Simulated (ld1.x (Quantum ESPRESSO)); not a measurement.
# Terbium: generating and testing an ultrasoft potential

Task: generate the file, and judge it by its errors in other configurations, its logarithmic derivatives, its ghosts and its cutoff.

The numbers are computed with ld1.x (Quantum ESPRESSO) 7.5 (PBEsol, scalar-relativistic, spin-unpolarised reference atom).

## 1. Settings

The settings as typed:

* element: terbium (Tb, Z = 65)
* type: ultrasoft
* frozen core: [Kr] 4d10
* valence charge: 19
* reference configuration: 4f8 5s2 5p6 5d0 6s0 6p0 (charge +3)
* partial waves: 5s (bound): rcut 2.15, rcutus 2.30 bohr; 6s (bound, empty): rcut 2.15, rcutus 2.30 bohr; 5p (bound): rcut 2.20, rcutus 2.45 bohr; 6p (bound, empty): rcut 2.20, rcutus 2.45 bohr; 5d (bound, empty): rcut 2.80, rcutus 3.50 bohr; 5d channel at -0.15 Ry: rcut 2.80, rcutus 3.50 bohr; 4f (bound): rcut 1.10, rcutus 1.25 bohr; 4f channel at -1.5 Ry: rcut 1.10, rcutus 1.25 bohr
* local potential: all-electron potential smoothed inside 1.90 bohr (lloc = -1)
* core correction: not asked for
* augmentation charge: PSQ, radius 1.00 bohr

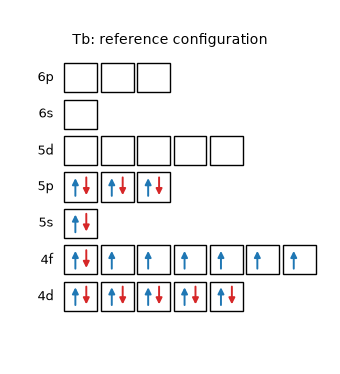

The outer shells as boxes. The arrows follow Hund's rule for the drawing; the calculation itself is spin-unpolarised.

## 2. Generating the potential

Tb.in

```
 &input
   title='Tb', zed=65., rel=1, dft='PBESOL', iswitch=3,
   config='[Xe] 4f8 5d0 6s0 6p0',
   nld=4, rlderiv=3.80, eminld=-8.0, emaxld=5.0, deld=0.04
 /
 &inputp
   pseudotype=3, tm=.true., lloc=-1, rcloc=1.90,
   nlcc=.false.,
   which_augfun='PSQ', rmatch_augfun=1.00,
   file_pseudopw='Tb.UPF', file_wfcaegen='ae.wfc', file_wfcncgen='nc.wfc', file_beta='beta', file_chi='chi', file_wfcusgen='us.wfc'
 /
8
5S  1  0   2.00   0.00  2.15  2.30  0.0
6S  2  0   0.00   0.00  2.15  2.30  0.0
5P  2  1   6.00   0.00  2.20  2.45  0.0
6P  3  1   0.00   0.00  2.20  2.45  0.0
5D  3  2   0.00   0.00  2.80  3.50  0.0
5D  3  2   0.00  -0.15  2.80  3.50  0.0
4F  4  3   8.00   0.00  1.10  1.25  0.0
4F  4  3   0.00  -1.50  1.10  1.25  0.0
 &test
   configts(1)='4f8 5s2 5p6 5d0 6s0 6p0'
 /
```

Run with:

```
$ ld1.x < Tb.in > Tb.out
```

Output in Tb.out (without the banner and most projector matrices):

```text
     Program LD1 v.7.5
     --------------------------- All-electron run ----------------------------

     Tb
     scalar relativistic calculation

     atomic number is 65.00
     dft =PBESOL   lsd =0 sic =0 latt =0  beta=0.20 tr2=1.0E-14
     Exchange-correlation= PBESOL
                           (   1   4  10   8   0   0   0)
     mesh =1263 r(mesh) =  99.54529 a.u. xmin = -7.00 dx = 0.01250
     1 Ry =  13.60569312 eV, c = 137.03599908

     n l     nl                  e(Ry)          e(Ha)          e(eV)
     1 0     1S 1( 2.00)     -3812.5782     -1906.2891    -51872.7683
     2 0     2S 1( 2.00)      -634.0147      -317.0073     -8626.2090
     2 1     2P 1( 6.00)      -563.6810      -281.8405     -7669.2702
     3 0     3S 1( 2.00)      -142.5013       -71.2506     -1938.8288
     3 1     3P 1( 6.00)      -120.8158       -60.4079     -1643.7824
     4 0     4S 1( 2.00)       -30.1218       -15.0609      -409.8280
     4 1     4P 1( 6.00)       -22.9728       -11.4864      -312.5613
     3 2     3D 1(10.00)       -92.5540       -46.2770     -1259.2620
     5 0     5S 1( 2.00)        -5.6257        -2.8129       -76.5418
     5 1     5P 1( 6.00)        -3.8793        -1.9397       -52.7809
     4 2     4D 1(10.00)       -13.1621        -6.5811      -179.0801
     4 3     4F 1( 8.00)        -2.5190        -1.2595       -34.2722
     5 2     5D 1( 0.00)        -1.8181        -0.9091       -24.7367
     6 0     6S 1( 0.00)        -1.6630        -0.8315       -22.6265
     6 1     6P 1( 0.00)        -1.2586        -0.6293       -17.1241

     final scf error:  9.6E-15 reached in  33 iterations

     Etot =  -23406.874176 Ry,  -11703.437088 Ha, -318466.747009 eV

     Ekin =   25193.724605 Ry,   12596.862303 Ha,  342778.085601 eV
     Encl =  -57069.243673 Ry,  -28534.621836 Ha, -776466.616176 eV
     Eh   =    8970.510804 Ry,    4485.255402 Ha,  122050.017161 eV
     Exc  =    -501.865913 Ry,    -250.932956 Ha,   -6828.233596 eV

     normalization and overlap integrals

     s(1S/1S) =  1.000000  <r> =   0.0215  <r2> =    0.0006  r(max) =   0.0136
     s(2S/2S) =  1.000000  <r> =   0.0915  <r2> =    0.0099  r(max) =   0.0772
     s(2P/2P) =  1.000000  <r> =   0.0809  <r2> =    0.0080  r(max) =   0.0632
     s(3S/3S) =  1.000000  <r> =   0.2395  <r2> =    0.0655  r(max) =   0.2205
     s(3P/3P) =  1.000000  <r> =   0.2382  <r2> =    0.0657  r(max) =   0.2150
     s(4S/4S) =  1.000000  <r> =   0.5410  <r2> =    0.3304  r(max) =   0.5031
     s(4P/4P) =  1.000000  <r> =   0.5729  <r2> =    0.3733  r(max) =   0.5289
     s(3D/3D) =  1.000000  <r> =   0.2166  <r2> =    0.0551  r(max) =   0.1761
     s(5S/5S) =  1.000000  <r> =   1.2978  <r2> =    1.8907  r(max) =   1.1625
     s(5P/5P) =  1.000000  <r> =   1.5015  <r2> =    2.5466  r(max) =   1.3173
     s(4D/4D) =  1.000000  <r> =   0.6217  <r2> =    0.4485  r(max) =   0.5491
     s(4F/4F) =  1.000000  <r> =   0.8274  <r2> =    0.8858  r(max) =   0.5491
     s(5D/5D) =  1.000000  <r> =   2.1281  <r2> =    5.2043  r(max) =   1.7782
     s(6S/6S) =  1.000000  <r> =   3.0660  <r2> =   10.4638  r(max) =   2.8239
     s(6P/6P) =  1.000000  <r> =   3.6346  <r2> =   14.7313  r(max) =   3.3639

     ------------------------ End of All-electron run ------------------------

     --------------------- Generating US pseudopotential ---------------------

      Generating local potential from pseudized AE potential:
      Matching radius rcloc =   1.9000

      Local pseudo, rcloc= 1.917 Estimated cut-off energy=     6.35 Ry
      Wfc-us  5S rcutus= 2.283  Estimated cut-off energy=    10.90 Ry
      Wfc-us  6S rcutus= 2.283  Estimated cut-off energy=    22.40 Ry
      Wfc-us  5P rcutus= 2.461  Estimated cut-off energy=    14.30 Ry
      Wfc-us  6P rcutus= 2.461  Estimated cut-off energy=    26.90 Ry
      Wfc-us  5D rcutus= 3.492  Estimated cut-off energy=     9.99 Ry
      Wfc-us  5D rcutus= 3.492  Estimated cut-off energy=     8.89 Ry
      Wfc-us  4F rcutus= 1.253  Estimated cut-off energy=   101.21 Ry
      Wfc-us  4F rcutus= 1.253  Estimated cut-off energy=   118.52 Ry

     Q pseudized with Bessel functions
     Expected ecutrho=     573.2230 due to l1=  3   l2=  3

     ------------------- End of pseudopotential generation -------------------

     [... the all-electron block is printed once more ...]


     Computing logarithmic derivative in   3.78817
     Computing logarithmic derivative in   3.78817
     Computing the partial wave expansion
     R is outside the sphere for l=    0 j= 0.00
     R is outside the sphere for l=    0 j= 0.00
     R is outside the sphere for l=    1 j= 0.00
     R is outside the sphere for l=    1 j= 0.00
     R is outside the sphere for l=    2 j= 0.00
     R is outside the sphere for l=    2 j= 0.00
     R is outside the sphere for l=    3 j= 0.00
     R is outside the sphere for l=    3 j= 0.00

     ---------------------- Testing the pseudopotential ----------------------

     Tb
     scalar relativistic calculation

     atomic number is 65.00   valence charge is 19.00
     dft =PBESOL   lsd =0 sic =0 latt =0  beta=0.20 tr2=1.0E-14
     mesh =1263 r(mesh) =  99.54529 xmin = -7.00 dx = 0.01250

     n l     nl             e AE (Ry)        e PS (Ry)    De AE-PS (Ry)
     4 3     4F   1( 8.00)       -2.51896       -2.51896        0.00000
     1 0     5S   1( 2.00)       -5.62572       -5.62571       -0.00000
     2 1     5P   1( 6.00)       -3.87932       -3.87932       -0.00000
     3 2     5D   1( 0.00)       -1.81811       -1.81811        0.00000
     2 0     6S   1( 0.00)       -1.66302       -1.66302        0.00000
     3 1     6P   1( 0.00)       -1.25860       -1.25860       -0.00000

     eps = 8.7E-15  iter =  8

     Etot =  -23406.874176 Ry,  -11703.437088 Ha, -318466.747009 eV
     Etotps =  -252.593201 Ry,    -126.296600 Ha,   -3436.705571 eV

     Ekin =      79.779721 Ry,      39.889861 Ha,    1085.458402 eV
     Encl =    -529.450081 Ry,    -264.725041 Ha,   -7203.535332 eV
     Ehrt =     205.448237 Ry,     102.724119 Ha,    2795.265666 eV
     Ecxc =     -24.256719 Ry,     -12.128360 Ha,    -330.029476 eV
     Epseu=      15.885642 Ry,       7.942821 Ha,     216.135168 eV

     ---------------------- End of pseudopotential test ----------------------
```

Wall time 1.4 s (1 thread of Neoverse-V1, shared host). (Generation and the later configuration tests together.)

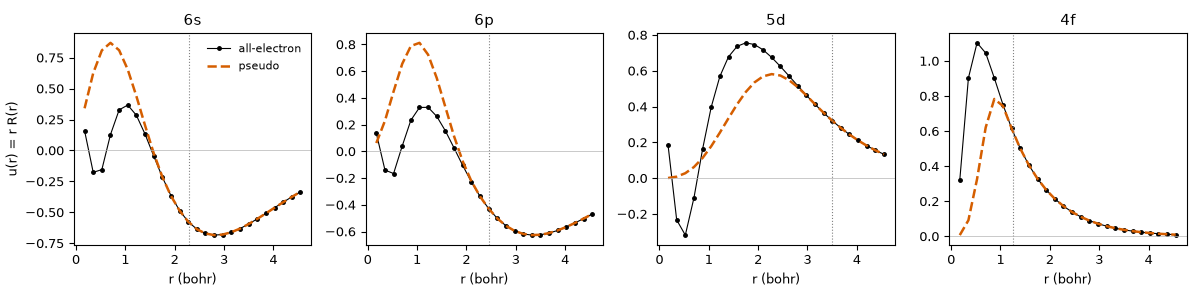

All-electron and pseudo partial waves (6s, 6p, 5d, 4f), with the matching radii dotted. The curves join 26 sampled radii, too few to resolve the innermost nodes.

## 3. Testing the new file in other configurations

Tb.test.in

```
 &input
   title='Tb', zed=65., rel=1, dft='PBESOL', iswitch=2,
   config='[Xe] 4f8 5d0 6s0 6p0'
 /
 &test
   file_pseudo='Tb.UPF', nconf=8,
   configts(1)='4f8 5s2 5p6 5d0 6s0 6p0',
   configts(2)='4f9 5s2 5p6 5d0 6s2 6p0',
   configts(3)='4f9 5s2 5p6 5d0 6s1 6p0',
   configts(4)='4f9 5s2 5p6 5d0 6s0 6p0',
   configts(5)='4f9 5s2 5p6 5d0 6s0 6p1',
   configts(6)='4f7 5s2 5p6 5d0 6s0 6p0',
   configts(7)='4f9 5s2 5p6 5d1 6s1 6p0',
   configts(8)='4f8 5s2 5p6 5d1 6s2 6p0'
 /
```

Run with:

```
$ ld1.x < Tb.test.in > Tb.test.out
```

Tb.test.out, the pseudopotential blocks:

```text
     ---------------------- Testing the pseudopotential ----------------------

     Tb
     scalar relativistic calculation

     atomic number is 65.00   valence charge is 19.00
     dft =PBESOL   lsd =0 sic =0 latt =0  beta=0.20 tr2=1.0E-14
     mesh =1263 r(mesh) =  99.54529 xmin = -7.00 dx = 0.01250

     n l     nl             e AE (Ry)        e PS (Ry)    De AE-PS (Ry)
     4 3     4F   1( 8.00)       -2.51896       -2.51896        0.00000
     1 0     5S   1( 2.00)       -5.62572       -5.62571       -0.00000
     2 1     5P   1( 6.00)       -3.87932       -3.87932       -0.00000
     3 2     5D   1( 0.00)       -1.81811       -1.81811        0.00000
     2 0     6S   1( 0.00)       -1.66302       -1.66302        0.00000
     3 1     6P   1( 0.00)       -1.25860       -1.25860       -0.00000

     eps = 4.8E-15  iter =  6

     Etot =  -23406.874176 Ry,  -11703.437088 Ha, -318466.747008 eV
     Etotps =  -252.593201 Ry,    -126.296601 Ha,   -3436.705579 eV

     Ekin =      79.779721 Ry,      39.889860 Ha,    1085.458395 eV
     Encl =    -529.450081 Ry,    -264.725041 Ha,   -7203.535330 eV
     Ehrt =     205.448237 Ry,     102.724118 Ha,    2795.265665 eV
     Ecxc =     -24.256719 Ry,     -12.128360 Ha,    -330.029476 eV
     Epseu=      15.885642 Ry,       7.942821 Ha,     216.135167 eV

     ---------------------- End of pseudopotential test ----------------------
```

7 tests gave no usable energy difference (4f9 5s2 5p6 5d0 6s2 6p0; 4f9 5s2 5p6 5d0 6s1 6p0; 4f9 5s2 5p6 5d0 6s0 6p0; 4f9 5s2 5p6 5d0 6s0 6p1; others); the test run stopped with "negative rho".

## 4. Does it scatter like the atom?

Taken from the files of the generation run. The phase is arctan(r·u′/u) with u = r·R, unwrapped, with energies in Ry. A pole is an energy at which the radial function vanishes at the test radius. The pseudo phase is shifted by a multiple of π to meet the all-electron one at the reference energy. Levels narrower than the energy grid can be missing from the poles. Left out: p, where the overlap operator is not positive , so their phases aren't trusted. The last column is the largest difference on the grid between −1 and +1 Ry.

| channel | radius (bohr) | reference (Ry) | poles AE | poles PS | window around the reference with phases within 0.05 rad (Ry) | largest difference near zero (rad) |
| --- | --- | --- | --- | --- | --- | --- |
| s | 3.79 | -1.66 | -5.62, -1.04, 3.23 | -5.62, -1.04, 3.25 | the whole range | 0.014 |
| d | 3.79 | -1.82 | -1.69, 1.33 | -1.69, 1.16, 4.66 | below 1.6 | 0.015 |
| f | 3.79 | -2.52 | -2.49, 0.34, 3.68 | -2.49, 0.35, 3.72 | the whole range | 0.001 |

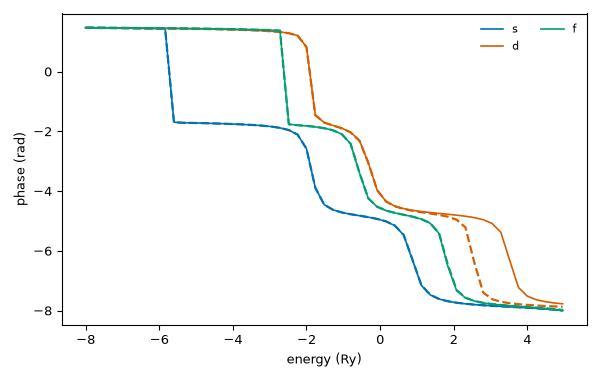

All-electron (solid) and pseudo (dashed) phases against energy.

## 5. Plane-wave convergence, by spherical Bessel functions

This step uses the generator's waves and projectors in a separate script. Basis: spherical Bessel functions vanishing at 20 bohr, q² up to the cutoff; potential fixed at the reference.

No cutoffs are read. The overlap operator is not positive in p (lowest eigenvalue -0.095), so the test is not defined there. The ghost test is not conclusive.

## 6. What came out

```
                                                quantity                        value
                                                 cutoffs               not determined
                                            bound ghosts               not determined
                                     configuration tests  no usable energy difference
largest phase difference near zero energy, channels read                    0.015 rad
         lowest eigenvalue of the overlap (Bessel basis)                   -0.095 (p)
               density cutoff estimated by the generator                       573 Ry
```

**Reading.** The overlap operator is not positive definite in p, so a plane-wave run would break down once the basis is large enough. The test run broke off, so later configurations gave nothing; no test gave an energy difference. No cutoffs are read. Ghosts could not be judged. Near zero energy the phases of the channels with partial waves that could be evaluated agree within 0.015 rad.
